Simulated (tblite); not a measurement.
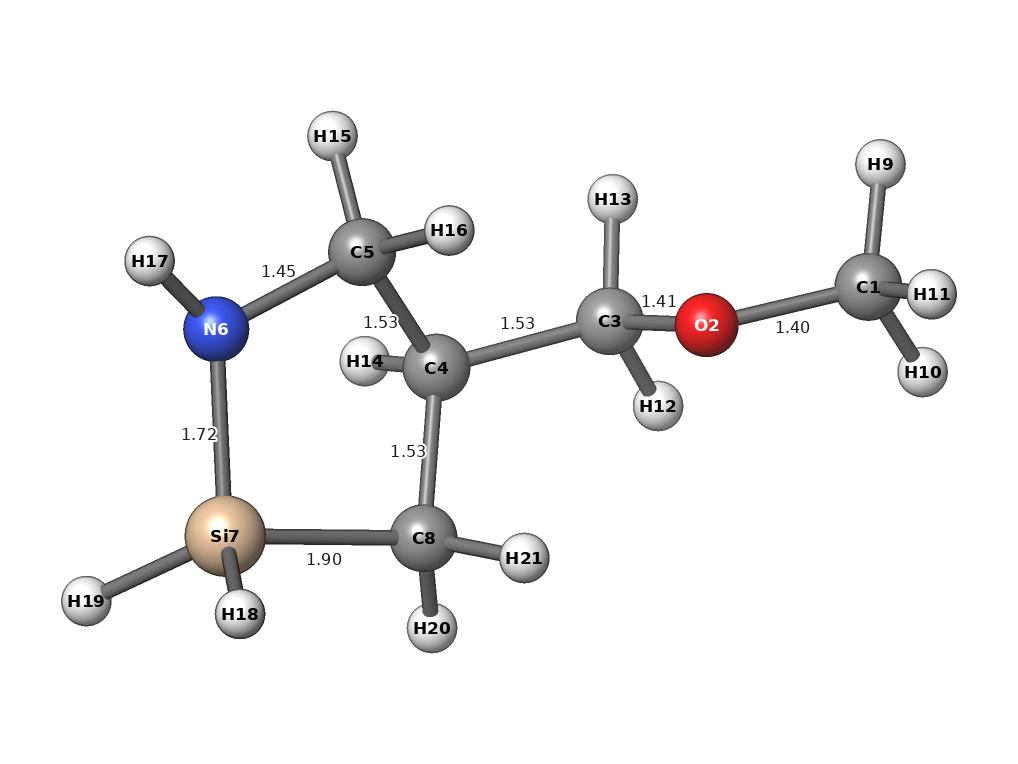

Bond lengths are marked in Å; every bond is drawn as one stick. The geometry was computed by an optimisation with GFN2-xTB. A GFN2-xTB frequency run at this geometry shows a minimum.

Q: Which of the marked bonds are single, double, triple or aromatic?

A: C1–O2 single; O2–C3 single; C3–C4 single; C4–C5 single; C4–C8 single; C5–N6 single; N6–Si7 single; Si7–C8 single.

Q: Write the SMILES.

A: COC[C@@H]1CN[SiH2]C1

Time and hardware: the GFN2-xTB harmonic vibrations run behind this (21 atoms in its input) took 2.9 s of wall time on one thread of AMD EPYC, with a peak memory of 0.18 GiB. The host was shared, so the time is rough.
